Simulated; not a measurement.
# NbB3: one candidate structure, part 3 of 4

Aim: relax NbB3 from this start, Cu3Au (L1_2) type (Pm-3m, No. 221), and see where it ends.

DFT PBE, scalar-relativistic, plane waves, PAW. Earlier steps stand in the parts before.

## 7. Random kick, then relaxation

Atoms are moved at random (σ = 0.1 Å a coordinate) and the cell is strained at random by about 1.5 %.

The input, input.yaml:

```yaml
crystal:
  lattice:
    - [0.0452289266, 3.268960949, -0.0201327371]
    - [-0.0366472651, -0.0201327371, 3.3240662096]
    - [6.7848700683, 0.0904578532, -0.0732945303]
  atoms:
    - { symbol: Nb, position: [-0.0141651541, 0.0007751187, 0.0105571357] }
    - { symbol: Nb, position: [0.0046527865, -0.0104762256, 0.4662500071] }
    - { symbol: B, position: [0.4845662116, 0.5315446491, 0.4934510697] }
    - { symbol: B, position: [0.4681774637, 0.4642000837, 1.0008570795] }
    - { symbol: B, position: [0.0097729372, 0.490847496, 0.2265926373] }
    - { symbol: B, position: [0.0440261128, 0.5346887896, 0.770108673] }
    - { symbol: B, position: [0.4963354061, -0.0047473127, 0.2676519514] }
    - { symbol: B, position: [0.5066342361, -0.0068325988, 0.7645314464] }
basis:
  ecutwfc: 420
kpoints:
  mp_grid: { grid: [8, 8, 4] }
hamiltonian:
  xc: pbe
scf:
  occupations: { method: gaussian, width: 0.1 }
output:
  forces: true
  stress: true
  eigenvalues: true
relax:
  adjacent_minimum: "off"
  f_tol: 0.015
  max_steps: 120
  cell: { stress_tol: 0.15 }
```

Started as:

```console
$ dft run input.yaml --threads 1 --pin off --max-ram 2560MiB --backend cpu --events-out ev --progress --plain --runs-dir out
```

The log of the run:

```text
Warning: RAYON_NUM_THREADS=1 ignored (pool sized by the plan → 1); use --threads N
Engine: dft, x86_64-unknown-linux-gnu
Pseudopotentials: kind: paw
Pseudopotential: Nb, paw, valence charge 13, recommended cutoff 420 eV (normal), Nb.paw
Pseudopotential: B, paw, valence charge 3, recommended cutoff 420 eV (normal), B.paw
Functional definition: PBE
  parameter kappa = 0.804
  parameter beta = 0.06672455060314922
  exchange = pbe_x(kappa = kappa, mu = beta*pi^2/3)
  correlation = pbe_c(beta = beta)
Crystal: 8 atoms, lattice volume = 73.701 Å³
Basis set: ecut = 420 eV, 1457 PW (Γ), exchange–correlation on 48×48×96 points (8 copies of the dense FFT grid, shifted against one another)
Bands: 30, of which v1, the nominal top of the filled ones, is band 22 counted from 1 (21 counted from 0)
Symmetry: 1 space group operations
Space group: P1 (ITA 1), of the structure as read, at distance tolerance 4.2e-5 Å
k-points: 132 of 256 (time reversal used)
Non-local potential: Nb, projectors of the file, l = 0: 3, l = 1: 2, l = 2: 2, l = 3: 1
Non-local potential: B, projectors of the file, l = 0: 2, l = 1: 2, l = 2: 1
PAW form: soft (Blöchl's): semilocal exchange-correlation on the pseudo side does not see the compensation charge
PAW one-centre angular grid: Nb, 590 points (default); XC on 64 Gauss nodes
PAW one-centre angular grid: B, 110 points (default); XC on 64 Gauss nodes
Initial density: superposition of atomic densities (neutral atoms: chi_scale 0, normalization atom), corrected by the library's trained network
Initial wavefunctions: pseudopotential atomic-orbital guess
Functional: x = pbe(κ = 0.804, μ = 0.2195149727645171), c = pbe(β = 0.06672455060314922)
SCF iter   1: F=—  HF=-10035.137141 eV  |F-HF|=—  |Δ(HF+E_count)|=         —  Δρ=8.30e-3  dr2=7.88e-2  ethr=1.77e-3  ⟨swp⟩=5.1  Hψ=17483  notcnv=0  defer=1
preconditioner: auto → Kerker (q_TF=auto, 2.504 Å⁻¹)  [metal: Δε(μ)=0.002 eV  Ē_g=7.981 eV  σ=0.100 eV  W_gap=0.01  n_scr=16 (ndim 8)  ℏωp=22.9 eV  f_vac=0.000  D(μ)=3.28/eV (n_scr^D=32)]
SCF iter   2: F=—  HF=-10035.122585 eV  |F-HF|=—  |Δ(HF+E_count)|=   1.46e-2  Δρ=3.95e-3  dr2=1.32e-2  ethr=1.79e-4  ⟨swp⟩=1.0  Hψ=5016  notcnv=0  defer=1
SCF iter   3: F=—  HF=-10035.119568 eV  |F-HF|=—  |Δ(HF+E_count)|=   3.02e-3  Δρ=1.27e-3  dr2=1.52e-3  ethr=3.00e-5  ⟨swp⟩=2.5  Hψ=5556  notcnv=0  defer=1
SCF iter   4: F=—  HF=-10035.119126 eV  |F-HF|=—  |Δ(HF+E_count)|=   4.42e-4  Δρ=2.18e-4  dr2=3.60e-5  ethr=3.46e-6  ⟨swp⟩=2.0  Hψ=5509  notcnv=0  defer=1
SCF iter   5: F=—  HF=-10035.119132 eV  |F-HF|=—  |Δ(HF+E_count)|=   5.58e-6  Δρ=5.73e-5  dr2=3.30e-6  ethr=8.19e-8  ⟨swp⟩=2.7  Hψ=6362  notcnv=0  defer=1
SCF iter   6: F=—  HF=-10035.119132 eV  |F-HF|=—  |Δ(HF+E_count)|=   1.97e-7  Δρ=1.34e-5  dr2=1.80e-7  ethr=7.49e-9  ⟨swp⟩=2.2  Hψ=5254  notcnv=0  defer=1
SCF iter   7: F=-10035.119132 eV  HF=-10035.119132 eV  |F-HF|=1.47e-8  |Δ(HF+E_count)|=   7.21e-9  Δρ=4.12e-6  dr2=1.92e-8  ethr=2.27e-10  ⟨swp⟩=9.0  Hψ=15322  notcnv=0
SCF 1 converged in 7 iterations: F = -10035.119132 eV  dr2 = 1.92e-8
relax step   1: F+E_penalty+E_count = -10035.11913176 eV  Δ(F+E_penalty+E_count) = +0.000e0 eV  max|allowed force component| = 3.081e0 eV/Å  Δτ_max = 0.0000 Å  P = +5.789 GPa  Ω = 73.701 Å³  (7 SCF iters, dr2 threshold 1.00e-7 eV, accepted)
Crystal: 8 atoms, lattice volume = 72.018 Å³
Basis set: ecut = 420 eV, 1427 PW (Γ), exchange–correlation on 48×48×96 points (8 copies of the dense FFT grid, shifted against one another)
Initial density: handed on by an earlier stage of this run
Initial wavefunctions: those handed on with the density
SCF iter   1: F=—  HF=-10036.528447 eV  |F-HF|=—  |Δ(HF+E_count)|=         —  Δρ=2.79e-2  dr2=1.85e0  ethr=3.10e-3  ⟨swp⟩=6.8  Hψ=19525  notcnv=0
preconditioner: auto → Kerker (q_TF=auto, 2.513 Å⁻¹)  [metal: Δε(μ)=0.003 eV  Ē_g=8.158 eV  σ=0.100 eV  W_gap=0.02  n_scr=16 (ndim 8)  ℏωp=23.2 eV  f_vac=0.000  D(μ)=3.25/eV (n_scr^D=34)]
SCF iter   2: F=—  HF=-10036.315243 eV  |F-HF|=—  |Δ(HF+E_count)|=   2.13e-1  Δρ=1.34e-2  dr2=3.86e-1  ethr=3.10e-3  ⟨swp⟩=1.5  Hψ=5121  notcnv=0  defer=138
SCF iter   3: F=—  HF=-10036.255424 eV  |F-HF|=—  |Δ(HF+E_count)|=   5.98e-2  Δρ=2.74e-3  dr2=7.26e-3  ethr=8.78e-4  ⟨swp⟩=2.1  Hψ=5019  notcnv=0  defer=303
SCF iter   4: F=—  HF=-10036.253296 eV  |F-HF|=—  |Δ(HF+E_count)|=   2.13e-3  Δρ=6.49e-4  dr2=5.48e-4  ethr=1.65e-5  ⟨swp⟩=2.0  Hψ=5177  notcnv=0  defer=303
SCF iter   5: F=—  HF=-10036.253213 eV  |F-HF|=—  |Δ(HF+E_count)|=   8.22e-5  Δρ=1.96e-4  dr2=2.25e-5  ethr=1.24e-6  ⟨swp⟩=2.7  Hψ=5631  notcnv=0  defer=303
SCF iter   6: F=—  HF=-10036.253211 eV  |F-HF|=—  |Δ(HF+E_count)|=   1.99e-6  Δρ=4.29e-5  dr2=1.81e-6  ethr=5.12e-8  ⟨swp⟩=2.8  Hψ=5882  notcnv=0  defer=303
SCF iter   7: F=-10036.253211 eV  HF=-10036.253211 eV  |F-HF|=9.22e-8  |Δ(HF+E_count)|=   1.77e-7  Δρ=1.05e-5  dr2=1.43e-7  ethr=1.82e-9  ⟨swp⟩=9.7  Hψ=17707  notcnv=0
SCF 2 converged in 7 iterations: F = -10036.253211 eV  dr2 = 1.43e-7
relax step   2: F+E_penalty+E_count = -10036.25321113 eV  Δ(F+E_penalty+E_count) = -1.134e0 eV  max|allowed force component| = 2.078e0 eV/Å  Δτ_max = 0.1788 Å  P = +3.883 GPa  Ω = 72.018 Å³  energy of the carried Pulay correction = +2.033e-3 eV  (7 SCF iters, dr2 threshold 8.00e-7 eV, accepted)
Crystal: 8 atoms, lattice volume = 71.680 Å³
Basis set: ecut = 420 eV, 1417 PW (Γ), exchange–correlation on 48×48×96 points (8 copies of the dense FFT grid, shifted against one another)
iter 1 solved again at ethr=2.37e-3 eV; its pass at ethr=3.10e-3 eV (dr2=1.04e0 eV) is discarded
SCF iter   1: F=—  HF=-10037.681610 eV  |F-HF|=—  |Δ(HF+E_count)|=         —  Δρ=2.40e-2  dr2=1.06e0  ethr=2.37e-3  ⟨swp⟩=1.0  Hψ=24467  notcnv=0
preconditioner: auto → Kerker (q_TF=auto, 2.515 Å⁻¹)  [metal: Δε(μ)=0.011 eV  Ē_g=8.306 eV  σ=0.100 eV  W_gap=0.06  n_scr=16 (ndim 8)  ℏωp=23.2 eV  f_vac=0.000  D(μ)=2.36/eV (n_scr^D=16)]
SCF iter   2: F=—  HF=-10037.532060 eV  |F-HF|=—  |Δ(HF+E_count)|=   1.50e-1  Δρ=1.21e-2  dr2=2.37e-1  ethr=2.37e-3  ⟨swp⟩=2.0  Hψ=4701  notcnv=0
SCF iter   3: F=—  HF=-10037.484505 eV  |F-HF|=—  |Δ(HF+E_count)|=   4.76e-2  Δρ=2.39e-3  dr2=5.62e-3  ethr=5.39e-4  ⟨swp⟩=2.4  Hψ=6027  notcnv=0  defer=42
SCF iter   4: F=—  HF=-10037.482971 eV  |F-HF|=—  |Δ(HF+E_count)|=   1.53e-3  Δρ=4.97e-4  dr2=1.78e-4  ethr=1.28e-5  ⟨swp⟩=2.3  Hψ=6038  notcnv=0  defer=42
SCF iter   5: F=—  HF=-10037.482947 eV  |F-HF|=—  |Δ(HF+E_count)|=   2.37e-5  Δρ=1.35e-4  dr2=1.02e-5  ethr=4.03e-7  ⟨swp⟩=2.4  Hψ=5567  notcnv=0  defer=42
SCF iter   6: F=-10037.482946 eV  HF=-10037.482947 eV  |F-HF|=3.29e-7  |Δ(HF+E_count)|=   5.51e-7  Δρ=1.97e-5  dr2=5.48e-7  ethr=1.82e-9  ⟨swp⟩=7.8  Hψ=18476  notcnv=0
SCF 3 converged in 6 iterations: F = -10037.482946 eV  dr2 = 5.48e-7
relax step   3: F+E_penalty+E_count = -10037.48294645 eV  Δ(F+E_penalty+E_count) = -1.230e0 eV  max|allowed force component| = 2.670e0 eV/Å  Δτ_max = 0.1934 Å  P = +3.634 GPa  Ω = 71.680 Å³  energy of the carried Pulay correction = +2.446e-3 eV  (6 SCF iters, dr2 threshold 8.00e-7 eV, accepted)
[... from here on, the SCF cycles and remarks between the steps are left out ...]
relax step   4: F+E_penalty+E_count = -10038.85518598 eV  Δ(F+E_penalty+E_count) = -1.372e0 eV  max|allowed force component| = 2.619e0 eV/Å  Δτ_max = 0.1921 Å  P = +8.508 GPa  Ω = 71.008 Å³  energy of the carried Pulay correction = +3.275e-3 eV  (7 SCF iters, dr2 threshold 8.00e-7 eV, accepted)
relax step   5: F+E_penalty+E_count = -10040.09930391 eV  Δ(F+E_penalty+E_count) = -1.244e0 eV  max|allowed force component| = 1.369e0 eV/Å  Δτ_max = 0.1825 Å  P = -0.659 GPa  Ω = 72.747 Å³  energy of the carried Pulay correction = +1.146e-3 eV  (6 SCF iters, dr2 threshold 8.00e-7 eV, accepted)
relax step   6: F+E_penalty+E_count = -10040.86846050 eV  Δ(F+E_penalty+E_count) = -7.692e-1 eV  max|allowed force component| = 7.749e-1 eV/Å  Δτ_max = 0.1471 Å  P = -2.275 GPa  Ω = 72.152 Å³  energy of the carried Pulay correction = +1.869e-3 eV  (6 SCF iters, dr2 threshold 8.00e-7 eV, accepted)
relax step   7: F+E_penalty+E_count = -10041.18035014 eV  Δ(F+E_penalty+E_count) = -3.119e-1 eV  max|allowed force component| = 3.842e-1 eV/Å  Δτ_max = 0.1398 Å  P = -1.059 GPa  Ω = 71.462 Å³  energy of the carried Pulay correction = +2.714e-3 eV  (6 SCF iters, dr2 threshold 8.00e-7 eV, accepted)
relax step   8: F+E_penalty+E_count = -10041.18304880 eV  Δ(F+E_penalty+E_count) = -2.699e-3 eV  max|allowed force component| = 1.250e-1 eV/Å  Δτ_max = 0.1099 Å  P = +0.040 GPa  Ω = 70.963 Å³  energy of the carried Pulay correction = +3.331e-3 eV  (6 SCF iters, dr2 threshold 8.00e-7 eV, accepted)
relax step   9: F+E_penalty+E_count = -10041.20358701 eV  Δ(F+E_penalty+E_count) = -2.054e-2 eV  max|allowed force component| = 2.971e-2 eV/Å  Δτ_max = 0.0589 Å  P = -0.043 GPa  Ω = 71.048 Å³  energy of the carried Pulay correction = +3.225e-3 eV  (6 SCF iters, dr2 threshold 8.00e-7 eV, accepted)
relax step  10: F+E_penalty+E_count = -10041.20432902 eV  Δ(F+E_penalty+E_count) = -7.420e-4 eV  max|allowed force component| = 9.294e-3 eV/Å  Δτ_max = 0.0202 Å  P = -0.032 GPa  Ω = 71.094 Å³  energy of the carried Pulay correction = +3.169e-3 eV  (6 SCF iters, dr2 threshold 5.29e-7 eV, accepted)
relax step  11: F+E_penalty+E_count = -10041.20436810 eV  Δ(F+E_penalty+E_count) = -3.908e-5 eV  max|allowed force component| = 1.904e-3 eV/Å  Δτ_max = 0.0025 Å  P = +0.002 GPa  Ω = 71.096 Å³  energy of the carried Pulay correction = +3.167e-3 eV  (6 SCF iters, dr2 threshold 6.04e-8 eV, accepted)
relax step  12: F+E_penalty+E_count = -10041.27578330 eV  Δ(F+E_penalty+E_count) = -7.142e-2 eV  max|allowed force component| = 8.995e-3 eV/Å  Δτ_max = 0.0000 Å  P = +0.849 GPa  Ω = 71.096 Å³  stress off target by 2.59e0 GPa  SCF on the basis re-selected at this cell (its energy is not comparable with the rows above)  (6 SCF iters)
relax step  13: F+E_penalty+E_count = -10041.28007081 eV  Δ(F+E_penalty+E_count) = -4.288e-3 eV  max|allowed force component| = 8.642e-3 eV/Å  Δτ_max = 0.0155 Å  P = +0.216 GPa  Ω = 71.207 Å³  energy of the carried Pulay correction = -1.874e-4 eV  (6 SCF iters, dr2 threshold 8.00e-7 eV, accepted)
relax step  14: F+E_penalty+E_count = -10041.28013479 eV  Δ(F+E_penalty+E_count) = -6.398e-5 eV  max|allowed force component| = 1.827e-3 eV/Å  Δτ_max = 0.0051 Å  P = -0.008 GPa  Ω = 71.255 Å³  energy of the carried Pulay correction = -2.574e-4 eV  (6 SCF iters, dr2 threshold 5.03e-7 eV, accepted)
iter 1 solved again at ethr=1.63e-8 eV; its pass at ethr=3.10e-3 eV (dr2=7.16e-6 eV) is discarded
SCF iter   1: F=—  HF=-10041.280379 eV  |F-HF|=—  |Δ(HF+E_count)|=         —  Δρ=2.83e-5  dr2=5.10e-8  ethr=1.63e-8  ⟨swp⟩=3.2  Hψ=28391  notcnv=0
preconditioner: auto → Kerker (q_TF=auto, 2.518 Å⁻¹)  [metal: Δε(μ)=0.068 eV  Ē_g=8.620 eV  σ=0.100 eV  W_gap=0.37  n_scr=16 (ndim 8)  ℏωp=23.3 eV  f_vac=0.000  D(μ)=1.44/eV (n_scr^D=8)]
SCF iter   2: F=—  HF=-10041.280446 eV  |F-HF|=—  |Δ(HF+E_count)|=   6.77e-5  Δρ=1.51e-5  dr2=1.48e-8  ethr=1.16e-10  ⟨swp⟩=2.1  Hψ=6656  notcnv=0
iter 3 did not close the SCF: its close was put off for the readings that it lacked (scf_convergence_deferred on its scf_iter line)
SCF iter   3: F=-10041.280446 eV  HF=-10041.280446 eV  |F-HF|=4.73e-11  |Δ(HF+E_count)|=   1.41e-7  Δρ=6.08e-7  dr2=8.71e-11  ethr=3.36e-11  ⟨swp⟩=2.0  Hψ=5804  notcnv=0
iter 4 did not close the SCF: its close was put off for the readings that it lacked (scf_convergence_deferred on its scf_iter line)
SCF iter   4: F=-10041.280446 eV  HF=-10041.280446 eV  |F-HF|=7.28e-12  |Δ(HF+E_count)|=  6.37e-11  Δρ=2.17e-7  dr2=1.44e-11  ethr=1.00e-12  ⟨swp⟩=1.0  Hψ=3960  notcnv=0
iter 5 did not close the SCF: its close was put off for the readings that it lacked (scf_convergence_deferred on its scf_iter line)
SCF iter   5: F=-10041.280446 eV  HF=-10041.280446 eV  |F-HF|=0.00e0  |Δ(HF+E_count)|=  9.09e-12  Δρ=2.06e-8  dr2=3.48e-13  ethr=1.00e-12  ⟨swp⟩=1.0  Hψ=3960  notcnv=0
iter 6 did not close the SCF: its close was put off for the readings that it lacked (scf_convergence_deferred on its scf_iter line)
SCF iter   6: F=-10041.280446 eV  HF=-10041.280446 eV  |F-HF|=0.00e0  |Δ(HF+E_count)|=  1.82e-12  Δρ=7.16e-9  dr2=5.42e-14  ethr=1.00e-12  ⟨swp⟩=1.0  Hψ=3960  notcnv=0
SCF iter   7: F=-10041.280446 eV  HF=-10041.280446 eV  |F-HF|=0.00e0  |Δ(HF+E_count)|=  1.82e-12  Δρ=1.77e-9  dr2=1.92e-15  ethr=1.00e-12  ⟨swp⟩=1.1  Hψ=8684  notcnv=0
SCF 15 converged in 7 iterations: F = -10041.280446 eV  dr2 = 1.92e-15
relax step  15: F+E_penalty+E_count = -10041.28044646 eV  Δ(F+E_penalty+E_count) = -3.117e-4 eV  max|allowed force component| = 1.819e-3 eV/Å  Δτ_max = 0.0000 Å  P = -0.003 GPa  Ω = 71.255 Å³  stress off target by 1.78e-2 GPa  SCF on the basis re-selected at this cell (its energy is not comparable with the rows above)  (7 SCF iters)
basis re-selected at this cell: Δ(F+E_penalty+E_count) = -3.117e-4 eV, ΔP = +0.005 GPa vs the last step (what re-selecting the basis moved, of the pressure what is left beyond the Pulay correction that the steps carried, after the strain that the cell walked since its last selection, with what the two solves' SCF thresholds leave and, on support functions, any second-order correction that the steps lacked; it is no measure of the basis error at this ecutwfc). This SCF's stress stands 1.78e-2 GPa from its target on what of the cell is left free (relax.cell.stress_tol is 1.50e-1 GPa) and its largest allowed force component is 1.82e-3 eV/Å (relax.f_tol is 1.50e-2 eV/Å): within both
SCF converged after 7 iterations
Free energy (F): -10041.280446 eV
Harris-Foulkes:  -10041.280446 eV  (|F-HF|=0.00e0)
Internal energy: -10041.273234 eV  (E = F + TS)
E sigma→0 (E₀):  -10041.276840 eV
Entropy (-TS):   -0.007212 eV (-0.902 meV/atom)
Fermi energy:    15.767236 eV
--- Per-component energies (eV) ---
  E_band       = -58.161892
  E_kinetic    = 1087.183478
  E_local      = -1622.220533  (includes V_loc(G=0)·N_el)
  E_nonlocal   = 304.010841
  E_hartree    = 531.527146
  E_xc         = -547.930756
  E_vxc        = -660.421419  (∫ρ·V_xc dr)
  E_paw        = -6617.314269  (= ΣΔE_a)
  E_vpaw       = -229.768551  (= ΣTr[D̂ρ^β])
  E_aug_tail   = 0.000000  (compensation charges beyond the density's cutoff)
  E_ewald      = -3176.529140
  E_smearing   = -0.007212  (= −TS)
  E_closure    = 0.000000  (closes the sum)
  Σ components = -10041.280446   (vs F -10041.280446, Δ=0.00e0)
--- Forces (eV/Å), atoms counted from 1 ---
  atom   1  Nb     0.00007564    -0.00035271     0.00025713
  atom   2  Nb    -0.00013615    -0.00049024    -0.00020571
  atom   3  B      0.00019113     0.00119825    -0.00053951
  atom   4  B      0.00029617     0.00116051    -0.00071256
  atom   5  B      0.00014592    -0.00093521     0.00181890
  atom   6  B      0.00007370    -0.00085870     0.00107423
  atom   7  B     -0.00033109     0.00026574    -0.00043335
  atom   8  B     -0.00031532     0.00001231    -0.00125912
  max |Σ_I F_I| component: 5.95e-8 eV/Å
--- Stress (GPa, compression-positive) ---
        0.015123      -0.002216       0.001082
       -0.002216      -0.017010      -0.002633
        0.001082      -0.002633      -0.006892
  P = ⅓ Tr σ = -0.0029 GPa (-0.029 kbar)
--- Band table (eV; the first three rows and the last of 132) ---
  k-point 0: bands = ["-39.2813", "-39.2069", "-15.7736", "-15.5505", "-15.4452", "-15.0436", "-15.0312", "-14.9706", "0.9787", "3.9842", "4.7556", "9.7084", "9.9567", "11.2288", "11.8544", "11.9147", "12.1568", "12.3264", "12.6481", "14.1440", "14.8360", "16.1288", "16.2559", "17.1596", "17.3013", "17.7981", "18.3317", "18.7046", "18.9441", "20.1484"]
  k-point 1: bands = ["-39.2705", "-39.2179", "-15.6699", "-15.5354", "-15.4605", "-15.1450", "-15.0330", "-14.9814", "1.2042", "2.8983", "6.1695", "9.7130", "10.0461", "10.4883", "11.3491", "12.0346", "12.1622", "12.5675", "12.9916", "13.8993", "14.8397", "15.2263", "16.4016", "17.0762", "17.3788", "17.9238", "18.2690", "19.2928", "19.5641", "19.7094"]
  k-point 2: bands = ["-39.2443", "-39.2443", "-15.4995", "-15.4995", "-15.4111", "-15.4111", "-15.0073", "-15.0073", "1.8601", "1.8602", "8.1402", "8.1403", "10.1532", "10.1533", "11.7124", "11.7127", "12.3190", "12.3191", "13.8020", "13.8022", "14.4308", "14.4309", "16.7027", "16.7029", "17.5411", "17.5412", "18.8512", "18.8514", "20.1360", "20.1374"]
  k-point 131: bands = ["-39.1732", "-39.1732", "-15.6960", "-15.6960", "-15.4558", "-15.4558", "-15.3168", "-15.3167", "4.2438", "4.2438", "6.4287", "6.4290", "10.1226", "10.1227", "10.3665", "10.3666", "11.3079", "11.3080", "12.7248", "12.7248", "14.2478", "14.2479", "16.1171", "16.1172", "18.1470", "18.1471", "19.9231", "19.9232", "20.7155", "20.7156"]
--- Relaxed structure (13 steps of the walk, 13 accepted, 2 SCFs on fresh bases) ---
  F+E_penalty+E_count = -10041.28044646 eV   max|allowed force component| = 1.819e-3 eV/Å   (the final SCF, on the basis selected at the relaxed cell)
  cell:  # Å, volume = 71.2555 Å³
    - [-0.008133379027682386, 4.036358857514782, 0.02512743567893931]
    - [-0.00015150145918207264, 0.019125986522620483, 2.977979410118316]
    - [5.928193300455568, 0.012226666316356142, -2.0816804923218246e-5]
  atoms:
    - { symbol: Nb, position: [-0.08280647141506567, -0.003314884108401883, -5.019302388491681e-6] }
    - { symbol: Nb, position: [-0.0828039913828214, -0.003306956128563626, 0.4999956265123677] }
    - { symbol: B, position: [0.444847683273632, 0.5376684767169474, 0.49996720704386705] }
    - { symbol: B, position: [0.4448478445695127, 0.5376807648272778, 0.99996038960626] }
    - { symbol: B, position: [0.19508131105197565, 0.4877911465407394, 0.2499779455723695] }
    - { symbol: B, position: [0.19507315550815116, 0.48786363642565317, 0.74997894597815] }
    - { symbol: B, position: [0.4428788339648148, -0.022246322971281443, 0.2500630451638306] }
    - { symbol: B, position: [0.4428816343298009, -0.02213586130237097, 0.7500618595255433] }
```

It took 6.2 min on 1 thread of Intel Xeon Platinum 8375C at 2.90GHz (Ice Lake), shared host; peak memory 0.55 GiB.

Step by step:

```
step  energy from step 1 (eV/cell)  largest force component (eV/Å)  pressure (GPa)  volume (Å³)
   1                        0.0000                          3.0810            5.79        73.70
   2                       -1.1341                          2.0778            3.88        72.02
   3                       -2.3638                          2.6701            3.63        71.68
   4                       -3.7361                          2.6188            8.51        71.01
   5                       -4.9802                          1.3690           -0.66        72.75
   6                       -5.7493                          0.7749           -2.27        72.15
   7                       -6.0612                          0.3842           -1.06        71.46
   8                       -6.0639                          0.1250            0.04        70.96
   9                       -6.0845                          0.0297           -0.04        71.05
  10                       -6.0852                          0.0093           -0.03        71.09
  11                       -6.0852                          0.0019            0.00        71.10
  12                       -6.1567                          0.0090            0.85        71.10
  13                       -6.1609                          0.0086            0.22        71.21
  14                       -6.1610                          0.0018           -0.01        71.26
  15                       -6.1613                          0.0018            0.00        71.26
```

Step 1 is the start. Steps 12, 15 each repeat the geometry before them on a plane-wave basis chosen anew, so the energy can jump there without any move.

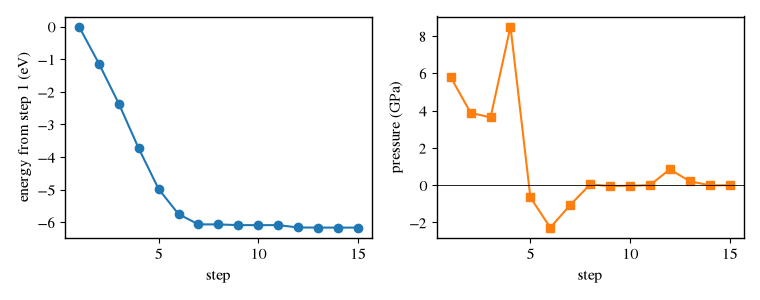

Energy and pressure along the relaxation.

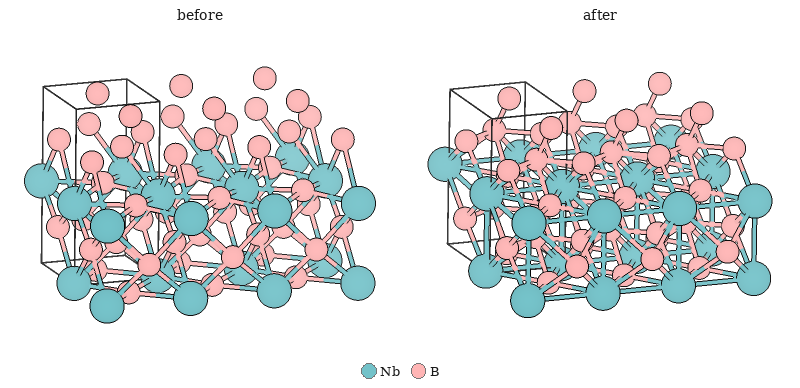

The structure before (left) and after (right) the relaxation, drawn at the same scale.

|  | before | after | change |
| --- | --- | --- | --- |
| a (Å) | 3.269 | 4.036 | +23.5 % |
| b (Å) | 3.324 | 2.978 | -10.4 % |
| c (Å) | 6.786 | 5.928 | -12.6 % |
| α (°) | 91.26 | 90.00 | -1.4 % |
| β (°) | 88.44 | 90.00 | +1.8 % |
| γ (°) | 90.71 | 89.28 | -1.6 % |
| volume (Å³/atom) | 9.21 | 8.91 | -3.3 % |
| shortest distance (Å) | 2.070 | 1.779 | -14.0 % |
| space group (0.01 Å) | P1 | Pm | changed |

Against the unmoved cell on the same mesh the energy changed by -669.0 meV/atom and the volume by -2.3 %; the space group found is Pm at a tolerance of 0.1 Å. It fell into a lower structure: the start was a saddle or a shallow minimum. That structure is relaxed properly next.

(Continued in part 4 of 4.)
